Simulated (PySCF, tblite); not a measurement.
# C₆H₅BF₂: Lewis adducts, NMR shifts, part 3 of 4

tblite 0.8.0 and PySCF 2.14.0. Atoms count from 0.

## (19) Single point (C₆H₅BF₃−): wB97X-D3(BJ)/ma-def2-SVP

Geometry: PBE0-D3(BJ)/ma-def2-SVP.

Job settings and geometry (Å):

```
{"job": {"kind": "sp", "xc": "wB97X", "basis": "ma-def2-SVP", "d3": "d3bj", "grid": 2}, "charge": -1, "multiplicity": 1}
F      3.113039    -0.990927    -0.097216
B      2.426278     0.049406     0.579482
F      2.991544     1.298062     0.212403
C      0.835766     0.012809     0.214064
C      0.045449     1.172155     0.248102
C     -1.324410     1.143795    -0.023677
C     -1.948845    -0.063045    -0.346150
C     -1.185086    -1.231202    -0.394407
C      0.183728    -1.184278    -0.119568
H      0.528740     2.123815     0.491447
H     -1.910600     2.068330     0.012398
H     -3.021920    -0.092698    -0.560407
H     -1.661061    -2.183737    -0.651151
H      0.777257    -2.102882    -0.167728
F      2.608032    -0.130178     1.976566
```

The log of the run:

```text
coarse grid: 13960 points
cycle   1  E = -555.8323839905  dE =  1.541e+00  |g| = 8.192e-01  |ddm| = 9.162e+00
cycle   2  E = -555.8702311919  dE = -3.785e-02  |g| = 8.272e-01  |ddm| = 1.042e+01
cycle   3  E = -555.9722531535  dE = -1.020e-01  |g| = 4.389e-02  |ddm| = 4.061e+00
cycle   4  E = -555.9729329473  dE = -6.798e-04  |g| = 2.233e-02  |ddm| = 3.904e-01
cycle   5  E = -555.9730720472  dE = -1.391e-04  |g| = 6.864e-03  |ddm| = 2.233e-01
cycle   6  E = -555.9730848859  dE = -1.284e-05  |g| = 1.906e-03  |ddm| = 5.222e-02
cycle   7  E = -555.9730864834  dE = -1.597e-06  |g| = 9.138e-04  |ddm| = 1.688e-02
final grid: 140128 points
cycle   8  E = -556.0435578853  dE = -4.063e-05  |g| = 8.355e-03  |ddm| = 1.506e-01
cycle   9  E = -556.0435589709  dE = -1.086e-06  |g| = 8.309e-03  |ddm| = 5.067e-02
cycle  10  E = -556.0435692282  dE = -1.026e-05  |g| = 3.733e-04  |ddm| = 3.088e-02
cycle  11  E = -556.0435692770  dE = -4.881e-08  |g| = 2.186e-04  |ddm| = 2.268e-03
cycle  12  E = -556.0435692922  dE = -1.519e-08  |g| = 6.040e-05  |ddm| = 1.051e-03
cycle  13  E = -556.0435692938  dE = -1.643e-09  |g| = 2.452e-05  |ddm| = 2.834e-04
converged SCF energy = -556.0435692938
```

Run time: 7.7 s. Hardware: 1 thread of AMD EPYC 9R45, shared host; peak memory 1 GiB.

## (20) Single point (C6H5BF3−): wB97X-D3(BJ)/ma-def2-SVP in acetone

Geometry: PBE0-D3(BJ)/ma-def2-SVP.

The job, as its differences from that of step 19:

```diff
@@ -1,2 +1,2 @@
-{"job": {"kind": "sp", "xc": "wB97X", "basis": "ma-def2-SVP", "d3": "d3bj", "grid": 2}, "charge": -1, "multiplicity": 1}
+{"job": {"kind": "sp", "xc": "wB97X", "basis": "ma-def2-SVP", "d3": "d3bj", "grid": 2, "solvent": "acetone"}, "charge": -1, "multiplicity": 1}
 F      3.113039    -0.990927    -0.097216
```

The log of the run:

```text
final grid: 140128 points
cycle   1  E = -556.1288568527  dE = -2.923e-03  |g| = 3.652e-02  |ddm| = 3.476e+00
cycle   2  E = -556.1291895354  dE = -3.327e-04  |g| = 2.497e-02  |ddm| = 6.288e-01
cycle   3  E = -556.1293800381  dE = -1.905e-04  |g| = 6.598e-03  |ddm| = 6.924e-02
cycle   4  E = -556.1294025895  dE = -2.255e-05  |g| = 2.000e-03  |ddm| = 8.350e-02
cycle   5  E = -556.1294044547  dE = -1.865e-06  |g| = 5.618e-04  |ddm| = 1.982e-02
cycle   6  E = -556.1294045626  dE = -1.079e-07  |g| = 2.102e-04  |ddm| = 5.087e-03
cycle   7  E = -556.1294045802  dE = -1.759e-08  |g| = 5.888e-05  |ddm| = 4.105e-03
cycle   8  E = -556.1294045818  dE = -1.544e-09  |g| = 1.761e-05  |ddm| = 6.005e-04
converged SCF energy = -556.1294045818
```

Wall time 7.6 s (1 thread of AMD EPYC 9R45, shared host); peak memory 1.2 GiB.

## (21) Single point (F−): wB97X-D3(BJ)/ma-def2-SVP in acetone

Geometry: atom.

Job settings and geometry (Å):

```
{"job": {"kind": "sp", "xc": "wB97X", "basis": "ma-def2-SVP", "d3": "d3bj", "grid": 2, "solvent": "acetone"}, "charge": -1, "multiplicity": 1}
F      0.000000     0.000000     0.000000
```

The log of the run:

```text
final grid: 11608 points
cycle   1  E = -99.9210730450  dE = -2.115e-04  |g| = 1.935e-02  |ddm| = 4.662e-02
cycle   2  E = -99.9210541789  dE =  1.887e-05  |g| = 2.111e-02  |ddm| = 1.762e-02
cycle   3  E = -99.9211249122  dE = -7.073e-05  |g| = 1.650e-03  |ddm| = 1.079e-02
cycle   4  E = -99.9211252968  dE = -3.846e-07  |g| = 1.899e-05  |ddm| = 8.587e-04
cycle   5  E = -99.9211252970  dE = -1.583e-10  |g| = 1.386e-07  |ddm| = 3.239e-05
converged SCF energy = -99.9211252970
```

Wall time 0.04 s (1 thread of AMD EPYC 9R45, shared host).

## (22) Relaxing the molecule with GFN2-xTB

This step treats C₇H₅BF₂O, `[O+]#C[B-](F)(F)c1ccccc1`.

Job settings and geometry (Å):

```
{"job": {"kind": "relax", "xc": "GFN2-xTB", "basis": "xTB"}, "charge": 0, "multiplicity": 1}
F      3.124500    -1.076500    -0.203700
B      2.387300     0.041400    -0.029700
F      3.102100     1.143600     0.184800
C      0.851800     0.027800    -0.024200
C      0.118800     1.194400     0.187700
C     -1.280900     1.178400     0.167600
C     -1.947200    -0.021400    -0.012100
C     -1.224500    -1.205600    -0.174600
C      0.164900    -1.199200    -0.183300
H      0.645500     2.139800     0.321600
H     -1.837200     2.103600     0.308000
H     -3.048900    -0.049400    -0.000200
H     -1.780700    -2.155400    -0.300500
H      0.723000    -2.122600    -0.331600
C      2.457200    -0.121800     1.632100
O      2.504000    -0.254200     2.773900
```

The log of the run:

```text
step      E/eV     max force
  0    -877.82157    4.942
  1    -877.98766   11.399
  2    -878.56518    1.769
  3    -878.68200    1.120
  4    -878.78584    0.699
  5    -878.84111    0.837
  6    -878.91157    0.909
  7    -878.96841    0.801
  8    -879.01284    1.112
  9    -879.05601    0.918
 10    -879.07549    0.606
 11    -879.09234    0.456
 12    -879.11307    0.501
 13    -879.13476    0.436
 14    -879.15107    1.190
 15    -879.16471    0.470
 16    -879.17957    0.417
 17    -879.19810    0.364
 18    -879.21090    0.278
 19    -879.22440    0.277
 20    -879.23386    0.326
 21    -879.24331    0.295
 22    -879.25062    0.236
 23    -879.25550    0.149
 24    -879.25922    0.276
 25    -879.26312    0.334
 26    -879.26722    0.275
 27    -879.27072    0.174
 28    -879.27318    0.131
 29    -879.27496    0.123
 30    -879.27629    0.088
 31    -879.27733    0.091
 32    -879.27811    0.067
 33    -879.27870    0.077
 34    -879.27921    0.067
 35    -879.27969    0.050
 36    -879.28011    0.053
 37    -879.28046    0.070
 38    -879.28082    0.085
 39    -879.28121    0.077
 40    -879.28161    0.052
 41    -879.28205    0.072
 42    -879.28264    0.075
 43    -879.28340    0.109
 44    -879.28420    0.117
 45    -879.28480    0.082
 46    -879.28515    0.064
 47    -879.28544    0.065
 48    -879.28573    0.072
 49    -879.28597    0.067
 50    -879.28616    0.044
 51    -879.28631    0.039
 52    -879.28640    0.026
 53    -879.28646    0.015
 54    -879.28649    0.018
 55    -879.28650    0.013
 56    -879.28651    0.009
```

The steps of the relaxation: (not every step is listed)

| step | energy from step 0 (eV) | largest force (eV/Å) |
| --- | --- | --- |
| 0 | 0.0000 | 4.9423 |
| 1 | -0.1661 | 11.3990 |
| 2 | -0.7436 | 1.7691 |
| 3 | -0.8604 | 1.1202 |
| 4 | -0.9643 | 0.6987 |
| 5 | -1.0195 | 0.8365 |
| 6 | -1.0900 | 0.9089 |
| 7 | -1.1468 | 0.8005 |
| 8 | -1.1913 | 1.1119 |
| 12 | -1.2915 | 0.5012 |
| 16 | -1.3580 | 0.4174 |
| 20 | -1.4123 | 0.3264 |
| 24 | -1.4377 | 0.2762 |
| 28 | -1.4516 | 0.1313 |
| 32 | -1.4565 | 0.0675 |
| 36 | -1.4585 | 0.0532 |
| 40 | -1.4600 | 0.0520 |
| 44 | -1.4626 | 0.1174 |
| 48 | -1.4642 | 0.0722 |
| 51 | -1.4647 | 0.0388 |
| 52 | -1.4648 | 0.0263 |
| 53 | -1.4649 | 0.0150 |
| 54 | -1.4649 | 0.0179 |
| 55 | -1.4649 | 0.0135 |
| 56 | -1.4649 | 0.0094 |

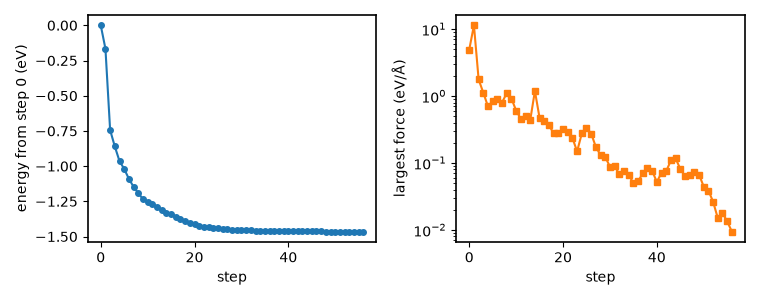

Energy and force, step by step.

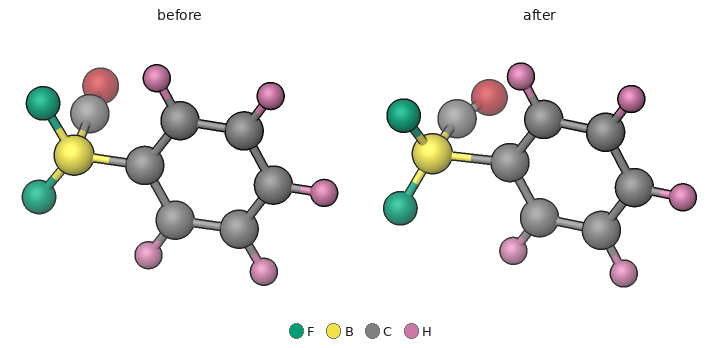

Before and after, at one scale.

Distances of close pairs at the start and the end, largest changes first:

| bond | before (Å) | after (Å) | change (Å) |
| --- | --- | --- | --- |
| B1–C3 | 1.536 | 1.665 | +0.130 |
| B1–C14 | 1.671 | 1.569 | -0.103 |
| C7–H12 | 1.108 | 1.080 | -0.028 |
| B1–F2 | 1.331 | 1.359 | +0.028 |
| C6–H11 | 1.102 | 1.080 | -0.022 |
| C3–C8 | 1.415 | 1.394 | -0.021 |
| C4–C5 | 1.400 | 1.383 | -0.017 |
| C6–C7 | 1.397 | 1.386 | -0.011 |

The end geometry stands in the next job.

## (23) Harmonic vibrations with GFN2-xTB

Job settings and geometry (Å):

```
{"job": {"kind": "ir", "xc": "GFN2-xTB", "basis": "xTB"}, "charge": 0, "multiplicity": 1}
F      3.086040    -1.017523    -0.580988
B      2.539014     0.036274     0.081084
F      3.057772     1.240059    -0.278570
C      0.878580    -0.003719     0.201108
C      0.157443     1.182297     0.327782
C     -1.219704     1.174007     0.200460
C     -1.888453    -0.018357    -0.028749
C     -1.179196    -1.204122    -0.139279
C      0.197980    -1.201083    -0.012985
H      0.684981     2.108012     0.503282
H     -1.771998     2.097780     0.284801
H     -2.964428    -0.023754    -0.118906
H     -1.699471    -2.132723    -0.319517
H      0.757829    -2.119968    -0.102812
C      2.384276    -0.174061     1.627728
O      1.938862    -0.320372     2.671307
```

The log of the run:

```text
mode    cm-1     km/mol
  1      61.2      0.63
  2      69.3      0.59
  3      87.6      1.21
  4     132.6      1.11
  5     160.5     21.67
  6     262.9     17.00
  7     329.0      0.06
  8     343.9     38.68
  9     359.8      0.08
 10     371.9     19.70
 11     447.3     34.52
 12     490.1      0.03
 13     530.4     30.72
 14     583.5      0.02
 15     642.7     14.14
 16     673.3      8.92
 17     679.9     37.23
 18     751.7     12.68
 19     876.2      0.01
 20     909.6      0.89
 21     929.0      0.01
 22     933.6      0.47
 23     955.2     17.30
 24    1030.5    231.85
 25    1079.4      8.63
 26    1101.6    164.82
 27    1118.4    177.56
 28    1123.9     68.99
 29    1179.4      0.01
 30    1196.5      1.64
 31    1276.3      0.31
 32    1314.7      2.16
 33    1420.5      3.09
 34    1441.7      3.45
 35    1573.0      0.21
 36    1574.3      5.38
 37    2074.3   1052.11
 38    3082.2      0.04
 39    3085.8      2.57
 40    3091.2     20.19
 41    3096.3     47.92
 42    3100.3     20.19
ZPE 272.397  H(298)-E 301.692  G(298)-E 179.662 kJ/mol  S 409.29 J/(mol K)
```

Which atoms move in the most intense modes:

| cm⁻¹ | km/mol | atoms |
| --- | --- | --- |
| 344 | 38.7 | C14 31 %, F0 25 %, F2 25 %, O15 16 % |
| 680 | 37.2 | B1 25 %, C3 16 % |
| 1030 | 231.8 | B1 46 %, C4 10 %, C8 10 % |
| 1102 | 164.8 | B1 49 % |
| 1118 | 177.6 | C3 36 %, B1 20 % |
| 1124 | 69.0 | B1 25 %, H11 15 %, H13 12 %, H9 11 % |
| 2074 | 1052.1 | C14 60 %, O15 39 % |
| 3096 | 47.9 | H13 29 %, H9 24 %, H10 23 %, H12 16 % |

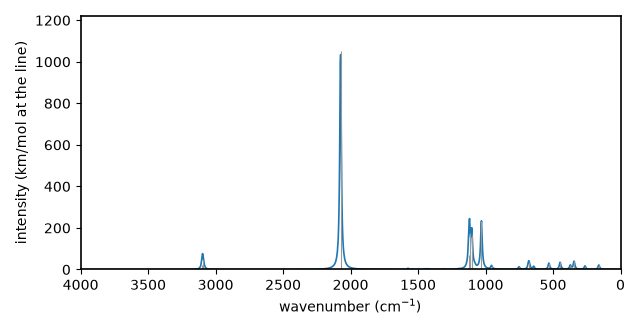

The infrared spectrum from these modes, unscaled. Lines are broadened to a width of 14 cm⁻¹ (Lorentzian).

## (24) Relaxing the molecule at PBE0-D3(BJ)/ma-def2-SVP

This step treats C7H5BF2O, `[O+]#C[B-](F)(F)c1ccccc1`.

The job, as its differences from that of step 23:

```diff
@@ -1,2 +1,2 @@
-{"job": {"kind": "ir", "xc": "GFN2-xTB", "basis": "xTB"}, "charge": 0, "multiplicity": 1}
+{"job": {"xc": "PBE0", "basis": "ma-def2-SVP", "d3": "d3bj", "grid": 1, "kind": "geom"}, "charge": 0, "multiplicity": 1}
 F      3.086040    -1.017523    -0.580988
```

The log of the run:

```text
step   0  E = -568.58511631  max force = 0.045867
step   1  E = -568.59603029  max force = 0.018160
step   2  E = -568.60017003  max force = 0.021803
step   3  E = -568.60351905  max force = 0.010590
step   4  E = -568.60382549  max force = 0.009666
step   5  E = -568.60468236  max force = 0.010235
step   6  E = -568.60521370  max force = 0.010285
step   7  E = -568.60628371  max force = 0.009469
step   8  E = -568.59244887  max force = 0.085791
step   9  E = -568.60987631  max force = 0.025751
step  10  E = -568.61106707  max force = 0.010487
step  11  E = -568.61248711  max force = 0.006824
step  12  E = -568.61237523  max force = 0.019374
step  13  E = -568.61431694  max force = 0.003185
step  14  E = -568.61454709  max force = 0.001474
step  15  E = -568.61469264  max force = 0.000575
step  16  E = -568.61472522  max force = 0.000564
step  17  E = -568.61474829  max force = 0.000413
step  18  E = -568.61476214  max force = 0.000352
optimisation converged
```

Wall time 3.7 min (1 thread of AMD EPYC 9R45, shared host); peak memory 1.1 GiB.

Step by step: (the energy doesn't fall at every step)

| step | energy from step 0 (eV) | largest force component (eV/Å) |
| --- | --- | --- |
| 0 | 0.0000 | 2.3586 |
| 1 | -0.2970 | 0.9338 |
| 2 | -0.4096 | 1.1212 |
| 3 | -0.5008 | 0.5446 |
| 4 | -0.5091 | 0.4970 |
| 5 | -0.5324 | 0.5263 |
| 6 | -0.5469 | 0.5289 |
| 7 | -0.5760 | 0.4869 |
| 8 | -0.1995 | 4.4116 |
| 9 | -0.6738 | 1.3242 |
| 10 | -0.7062 | 0.5393 |
| 11 | -0.7448 | 0.3509 |
| 12 | -0.7418 | 0.9963 |
| 13 | -0.7946 | 0.1638 |
| 14 | -0.8009 | 0.0758 |
| 15 | -0.8048 | 0.0296 |
| 16 | -0.8057 | 0.0290 |
| 17 | -0.8063 | 0.0212 |
| 18 | -0.8067 | 0.0181 |

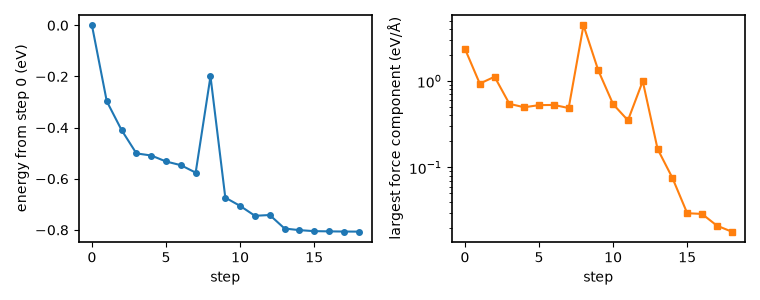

Energy and largest force along the relaxation.

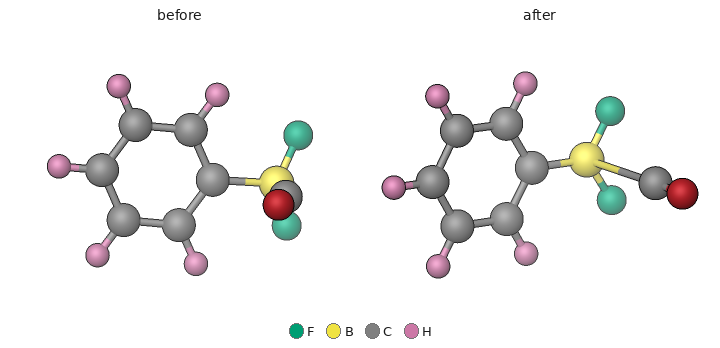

Before and after, at one scale.

Close pairs (by a distance rule), those that changed most:

| bond | before (Å) | after (Å) | change (Å) |
| --- | --- | --- | --- |
| B1–C14 | 1.569 | 3.069 | +1.500 |
| B1–C3 | 1.665 | 1.547 | -0.118 |
| F0–B1 | 1.359 | 1.327 | -0.032 |
| B1–F2 | 1.359 | 1.327 | -0.032 |
| C14–O15 | 1.144 | 1.128 | -0.016 |
| C8–H13 | 1.080 | 1.093 | +0.014 |
| C4–H9 | 1.080 | 1.093 | +0.013 |
| C6–H11 | 1.080 | 1.093 | +0.013 |

The next job starts from the end point, and lists it.

| at the end point | value |
| --- | --- |
| rotational constants (GHz, main isotopes) | 1.343, 0.660, 0.583 |
| dipole moment (D) | 2.38 |

## (25) Single point (C7H5BF2O, FB(F)c1ccccc1.[C-]#[O+]): wB97X-D3(BJ)/ma-def2-SVP

Geometry: PBE0-D3(BJ)/ma-def2-SVP.

Job settings and geometry (Å):

```
{"job": {"kind": "sp", "xc": "wB97X", "basis": "ma-def2-SVP", "d3": "d3bj", "grid": 2}, "charge": 0, "multiplicity": 1}
F      2.994664    -0.552528    -1.032718
B      2.155349     0.409237    -0.669082
F      2.628265     1.649027    -0.692757
C      0.684390     0.115310    -0.291449
C     -0.178969     1.162171     0.070316
C     -1.503245     0.906346     0.416331
C     -1.983024    -0.404419     0.403845
C     -1.139139    -1.457242     0.045700
C      0.184844    -1.196871    -0.299563
H      0.197491     2.188514     0.079292
H     -2.165665     1.729209     0.695495
H     -3.022730    -0.606626     0.673944
H     -1.517684    -2.482147     0.035187
H      0.845585    -2.021398    -0.580300
C      3.177257     0.160324     2.213569
O      3.603418     0.024459     3.248892
```

The log of the run:

```text
coarse grid: 15048 points
cycle   1  E = -569.1723201244  dE =  1.868e+00  |g| = 8.165e-01  |ddm| = 9.726e+00
cycle   2  E = -569.1302255559  dE =  4.209e-02  |g| = 1.043e+00  |ddm| = 3.434e+00
cycle   3  E = -569.3114418883  dE = -1.812e-01  |g| = 1.229e-01  |ddm| = 1.613e+00
cycle   4  E = -569.3138153815  dE = -2.373e-03  |g| = 6.162e-02  |ddm| = 5.335e-01
cycle   5  E = -569.3145037697  dE = -6.884e-04  |g| = 9.214e-03  |ddm| = 1.182e-01
cycle   6  E = -569.3145233691  dE = -1.960e-05  |g| = 2.502e-03  |ddm| = 4.809e-02
cycle   7  E = -569.3145250917  dE = -1.723e-06  |g| = 8.875e-04  |ddm| = 1.063e-02
final grid: 150944 points
cycle   8  E = -569.3984771742  dE = -3.854e-05  |g| = 9.191e-03  |ddm| = 2.314e-01
cycle   9  E = -569.3984704679  dE =  6.706e-06  |g| = 1.130e-02  |ddm| = 2.593e-02
cycle  10  E = -569.3984913507  dE = -2.088e-05  |g| = 1.160e-03  |ddm| = 1.617e-02
cycle  11  E = -569.3984915777  dE = -2.270e-07  |g| = 3.132e-04  |ddm| = 1.831e-03
cycle  12  E = -569.3984915954  dE = -1.767e-08  |g| = 7.572e-05  |ddm| = 1.001e-03
cycle  13  E = -569.3984915968  dE = -1.444e-09  |g| = 1.747e-05  |ddm| = 2.399e-04
converged SCF energy = -569.3984915968
```

Wall time 10 s (1 thread of AMD EPYC 9R45, shared host); peak memory 1.1 GiB.

## (26) Single point (CO): wB97X-D3(BJ)/ma-def2-SVP

Geometry: PBE0-D3(BJ)/ma-def2-SVP.

Job settings and geometry (Å):

```
{"job": {"kind": "sp", "xc": "wB97X", "basis": "ma-def2-SVP", "d3": "d3bj", "grid": 2}, "charge": 0, "multiplicity": 1}
C      0.566847    -0.005955    -0.005516
O     -0.561347     0.008487    -0.022800
```

The log of the run:

```text
coarse grid: 2176 points
cycle   1  E = -113.1714403235  dE =  1.203e-01  |g| = 5.259e-01  |ddm| = 1.655e+00
cycle   2  E = -113.1089518067  dE =  6.249e-02  |g| = 8.190e-01  |ddm| = 8.105e-01
cycle   3  E = -113.2287406169  dE = -1.198e-01  |g| = 2.293e-02  |ddm| = 4.699e-01
cycle   4  E = -113.2288603600  dE = -1.197e-04  |g| = 5.994e-03  |ddm| = 2.789e-02
cycle   5  E = -113.2288729651  dE = -1.261e-05  |g| = 1.072e-03  |ddm| = 8.845e-03
cycle   6  E = -113.2288735044  dE = -5.393e-07  |g| = 1.758e-04  |ddm| = 2.281e-03
final grid: 22416 points
cycle   7  E = -113.2543429696  dE = -3.152e-06  |g| = 6.412e-03  |ddm| = 1.190e-02
cycle   8  E = -113.2543351814  dE =  7.788e-06  |g| = 9.357e-03  |ddm| = 8.400e-03
cycle   9  E = -113.2543504298  dE = -1.525e-05  |g| = 1.628e-04  |ddm| = 5.144e-03
cycle  10  E = -113.2543504358  dE = -6.035e-09  |g| = 6.723e-05  |ddm| = 2.330e-04
converged SCF energy = -113.2543504358
```

Wall time 0.11 s (1 thread of AMD EPYC 9R45, shared host).

## (27) Single point (C7H5BF2O, FB(F)c1ccccc1.[C-]#[O+]): wB97X-D3(BJ)/ma-def2-SVP in acetone

Geometry: PBE0-D3(BJ)/ma-def2-SVP.

Job settings and geometry (Å):

```
{"job": {"kind": "sp", "xc": "wB97X", "basis": "ma-def2-SVP", "d3": "d3bj", "grid": 2, "solvent": "acetone"}, "charge": 0, "multiplicity": 1}
F      2.994664    -0.552528    -1.032718
B      2.155349     0.409237    -0.669082
F      2.628265     1.649027    -0.692757
C      0.684390     0.115310    -0.291449
C     -0.178969     1.162171     0.070316
C     -1.503245     0.906346     0.416331
C     -1.983024    -0.404419     0.403845
C     -1.139139    -1.457242     0.045700
C      0.184844    -1.196871    -0.299563
H      0.197491     2.188514     0.079292
H     -2.165665     1.729209     0.695495
H     -3.022730    -0.606626     0.673944
H     -1.517684    -2.482147     0.035187
H      0.845585    -2.021398    -0.580300
C      3.177257     0.160324     2.213569
O      3.603418     0.024459     3.248892
```

The log of the run:

```text
final grid: 150944 points
cycle   1  E = -569.4040413763  dE = -4.016e-04  |g| = 1.219e-02  |ddm| = 7.086e-01
cycle   2  E = -569.4040811175  dE = -3.974e-05  |g| = 8.795e-03  |ddm| = 2.005e-01
cycle   3  E = -569.4040974300  dE = -1.631e-05  |g| = 2.867e-03  |ddm| = 2.704e-02
cycle   4  E = -569.4040997750  dE = -2.345e-06  |g| = 1.434e-03  |ddm| = 2.443e-02
cycle   5  E = -569.4041004678  dE = -6.927e-07  |g| = 2.976e-04  |ddm| = 1.415e-02
cycle   6  E = -569.4041004987  dE = -3.091e-08  |g| = 1.194e-04  |ddm| = 8.322e-04
cycle   7  E = -569.4041005082  dE = -9.500e-09  |g| = 3.301e-05  |ddm| = 1.104e-03
converged SCF energy = -569.4041005082
```

Run time: 9.3 s. Hardware: 1 thread of AMD EPYC 9R45, shared host; peak memory 1.4 GiB.

## (28) Single point (CO): wB97X-D3(BJ)/ma-def2-SVP in acetone

Geometry: PBE0-D3(BJ)/ma-def2-SVP.

Job settings and geometry (Å):

```
{"job": {"kind": "sp", "xc": "wB97X", "basis": "ma-def2-SVP", "d3": "d3bj", "grid": 2, "solvent": "acetone"}, "charge": 0, "multiplicity": 1}
C      0.566847    -0.005955    -0.005516
O     -0.561347     0.008487    -0.022800
```

The log of the run:

```text
final grid: 22416 points
cycle   1  E = -113.2553839489  dE = -4.393e-05  |g| = 4.325e-03  |ddm| = 6.223e-02
cycle   2  E = -113.2553862338  dE = -2.285e-06  |g| = 4.336e-03  |ddm| = 1.698e-02
cycle   3  E = -113.2553897479  dE = -3.514e-06  |g| = 9.926e-04  |ddm| = 3.184e-03
cycle   4  E = -113.2553900406  dE = -2.928e-07  |g| = 1.606e-04  |ddm| = 3.094e-03
cycle   5  E = -113.2553900528  dE = -1.216e-08  |g| = 1.279e-05  |ddm| = 7.634e-04
cycle   6  E = -113.2553900529  dE = -1.150e-10  |g| = 2.596e-06  |ddm| = 5.090e-05
converged SCF energy = -113.2553900529
```

Wall time 0.12 s (1 thread of AMD EPYC 9R45, shared host).

(Continued in part 4 of 4.)
